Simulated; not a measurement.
# Current across vacuum gaps: Cu(100) / 4.75 Å vacuum / Cu(100) and others, part 2 of 2

Aim: how fast does the conductance fall with the vacuum gap, starting from Cu(100) / 4.75 Å vacuum / Cu(100)?

unnamed code; plane-wave DFT, LDA, PAW files; density and current solved under bias between two reservoirs (Landauer), atoms on ideal sites.

So far, I/V at the lowest positive bias, per cell (G₀): step 2 (gap of 4.75 Å) 0.0716; step 3 (another cell, gap 6.5 A, plane to plane) 0.00271.

## 4. The sweep at 3.25 Å, gap 3.25 A, plane to plane

The electrodes are moved to 3.25 Å; the physical settings stay.

The cell differs from the one that the last finished run ended in (c 67.494 → 64.244 Å).

input.yaml

```yaml
crystal:
  lattice:
    - [2.5561627297, 0.0, 0.0]
    - [0.0, 2.5561627297, 0.0]
    - [0.0, 0.0, 64.24448]
  atoms:
    - { symbol: Cu, position: [0.0, 0.0, 0.1089587775] }
    - { symbol: Cu, position: [0.5, 0.5, 0.1370931791] }
    - { symbol: Cu, position: [0.0, 0.0, 0.1652275806] }
    - { symbol: Cu, position: [0.5, 0.5, 0.1933619822] }
    - { symbol: Cu, position: [0.0, 0.0, 0.2214963838] }
    - { symbol: Cu, position: [0.5, 0.5, 0.2496307854] }
    - { symbol: Cu, position: [0.0, 0.0, 0.277765187] }
    - { symbol: Cu, position: [0.5, 0.5, 0.3058995886] }
    - { symbol: Cu, position: [0.0, 0.0, 0.3340339902] }
    - { symbol: Cu, position: [0.5, 0.5, 0.3621683917] }
    - { symbol: Cu, position: [0.0, 0.0, 0.3903027933] }
    - { symbol: Cu, position: [0.5, 0.5, 0.4184371949] }
    - { symbol: Cu, position: [0.0, 0.0, 0.4465715965] }
    - { symbol: Cu, position: [0.5, 0.5, 0.4747059981] }
    - { symbol: Cu, position: [0.5, 0.5, 0.5252940019] }
    - { symbol: Cu, position: [0.0, 0.0, 0.5534284035] }
    - { symbol: Cu, position: [0.5, 0.5, 0.5815628051] }
    - { symbol: Cu, position: [0.0, 0.0, 0.6096972067] }
    - { symbol: Cu, position: [0.5, 0.5, 0.6378316083] }
    - { symbol: Cu, position: [0.0, 0.0, 0.6659660098] }
    - { symbol: Cu, position: [0.5, 0.5, 0.6941004114] }
    - { symbol: Cu, position: [0.0, 0.0, 0.722234813] }
    - { symbol: Cu, position: [0.5, 0.5, 0.7503692146] }
    - { symbol: Cu, position: [0.0, 0.0, 0.7785036162] }
    - { symbol: Cu, position: [0.5, 0.5, 0.8066380178] }
    - { symbol: Cu, position: [0.0, 0.0, 0.8347724194] }
    - { symbol: Cu, position: [0.5, 0.5, 0.8629068209] }
    - { symbol: Cu, position: [0.0, 0.0, 0.8910412225] }
kpoints:
  mp_grid: { grid: [8, 8, 1] }
hamiltonian:
  xc: lda
scf:
  occupations: { method: fermi_dirac, width: 0.1 }
  max_iter: 80
output:
  current_voltage:
    leads: [[6, 8], [20, 22]]
    bias: [0.6]
    kmesh: [16, 16]
    de: 0.036
    electrode_ends: [13, 14]
  write_potential: true
  write_density: true
  volumetric_format: npy
```

The run is started by

```
$ dft run input.yaml --threads 4 --pin off --max-ram 15360MiB --backend cpu --events-out ev --progress --plain --runs-dir out
```

Numbers of over 12 decimals in the logs are rounded to 6 here.

Output:

```text
[...]
Crystal: 28 atoms, lattice volume = 419.771 Å³
Basis set: ecut = 420 eV, 8275 PW (Γ)
Bands: 320, of which v1, the nominal top of the filled ones, is band 266 counted from 1 (265 counted from 0)
Symmetry: 16 space group operations
[...]
k-points: 15 of 64
[...]
k-point 2: bands = [... 262 lower, 10.3146, 10.3291, 10.3311, 10.3312, 10.3407, 10.5083, 10.8334, 11.0437, ... 50 higher]
  k-point 14: bands = [... 262 lower, 14.3790, 14.3790, 14.9915, 14.9915, 15.0546, 15.0546, 15.7393, 15.7393, ... 50 higher]
--- Current–voltage curve ---
[...]
electrodes : end at 30.50 and 33.75 Å
  density    : 322 bands, filled at a thermal energy of 1.000e-1 eV; current at 300 K
[...]
At 0 V the conductance is 3.7756e-5 S, 5.7784e14 S/m².
[key lines of the parts left out:]
SCF converged after 11 iterations
Free energy (F): -183556.045134 eV
Fermi energy:    11.838200 eV
```

The job ended after 5.1 min (4 threads of Intel Xeon Platinum 8488C (Sapphire Rapids), shared host; peak memory 4.6 GiB).

This step gave:

| Item | Value |
| --- | --- |
| free energy | -183556.0451 eV |
| energy at zero smearing | -183555.8637 eV |
| Fermi energy | 11.84 eV |
| conductance at 0 V | 5.78e14 S/m² |
| conductance at 0 V per cell | 0.4873 G₀ |
| current at 0.6 V | 2.23e-5 A |
| voltage drop at 0.6 V | 0.4483 V |
| I/V at the lowest positive bias, per cell | 0.4803 G₀ |

Cell area 6.534 Å². Current through one cell, I against bias:

```
bias (V)  current through one cell, I (μA)
   0.000                                 0
   0.600                              22.3
```

I/V at 0.6 V is 0.4803 G0 per cell, against 0.002710 at 6.5 Å.

By hand for the two widest gaps: β = ln(0.0716/0.00271) / (6.5 − 4.75) Å = 1.87 Å⁻¹, and ħ²β²/8m = 0.9525 eV Å² × β² = 3.33 eV.

## 5. All levels side by side

Times are for 4 threads of Intel Xeon Platinum 8488C (Sapphire Rapids), shared host. The runs compared:

```
no.  gap (A, plane to plane)  I/V at the lowest positive bias, per cell (G₀)  current at 0.6 V (A)     time  memory (GiB)
  1                     3.25                                          0.4803               2.23e-5  5.1 min           4.6
  2                     4.75                                         0.07159               3.33e-6  4.8 min           5.2
  3                      6.5                                        0.002710               1.26e-7  4.9 min           4.7
```

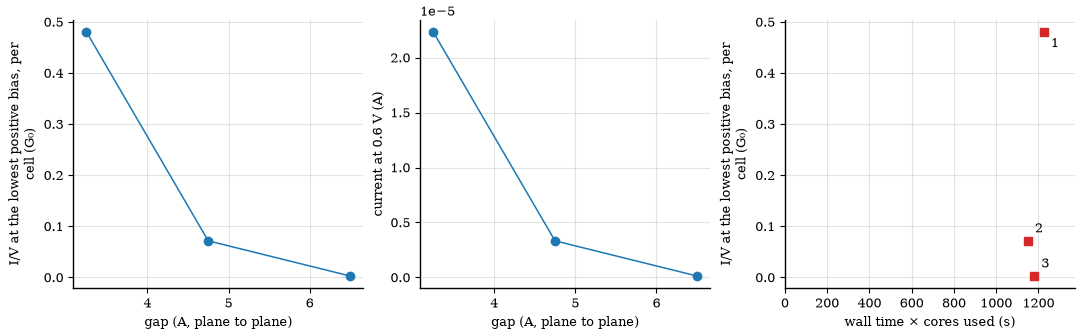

The series as plots; the last panel sets the first result against cost, with the runs numbered as in the table.

The runs together. Table of transmission per spin at 0 V, zone mean by energy, zero at the Fermi level:

```
energy (eV)   3.25    4.75      6.5
     -0.288  0.462  0.0574  0.00174
     -0.252  0.465  0.0589  0.00182
     -0.216  0.467  0.0604  0.00191
     -0.180  0.470  0.0620  0.00201
     -0.144  0.474  0.0636  0.00211
     -0.108  0.478  0.0653  0.00222
     -0.072  0.481  0.0670  0.00233
     -0.036  0.483  0.0688  0.00245
      0.000  0.488  0.0707  0.00258
      0.036  0.491  0.0726  0.00272
      0.072  0.494  0.0745  0.00287
      0.108  0.498  0.0765  0.00302
      0.144  0.498  0.0783  0.00319
      0.180  0.505  0.0809  0.00337
      0.216  0.507  0.0830  0.00355
      0.252  0.510  0.0852  0.00375
      0.288  0.513  0.0875  0.00396
```

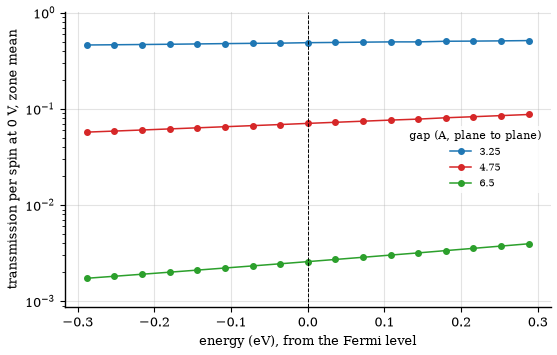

Transmission per spin at 0 V, zone mean, plotted against energy.

## 6. What came out

- I/V at 0.6 V, gap 3.25 Å: 0.4803 G0 per cell
- I/V at 0.6 V, gap 4.75 Å: 0.07159 G0 per cell
- I/V at 0.6 V, gap 6.5 Å: 0.002710 G0 per cell
- decay constant β over all gaps: 1.60 Å⁻¹
- decay constant β between the two widest gaps: 1.87 Å⁻¹
- apparent barrier ħ²β²/8m from the widest gaps: 3.33 eV

**Reading.** Between the two widest gaps the current (at 0.6 V) falls by a factor of 6.5 per ångström (β = 1.9 Å⁻¹), an apparent barrier of 3.3 eV. The gaps are counted from plane to plane of nuclei. Over all gaps β is 1.6 Å⁻¹, lower, since the current saturates towards contact (0.48 G0 per cell at 3.25 Å). An apparent barrier under the work function is expected while the two surface potentials overlap. At 0.6 V the share of the bias that falls between the cuts in the two leads rises from 75 % at 3.25 Å to 99.7 % at 6.5 Å. On every other k-point the current at 3.25 Å differs by up to 4.3 % (at 0.6 V), a sign, though no proof, that the mesh serves.

[Logs are printed without paths, hosts, clocks, repeated set-up lines and the standing remarks that a program may print on its own settings, such as how far it seeks lower states.]

[Hosts, paths, dates, database ids (printed as entryN), source tags and the programs' standing remarks are cut or masked in the printed files.]
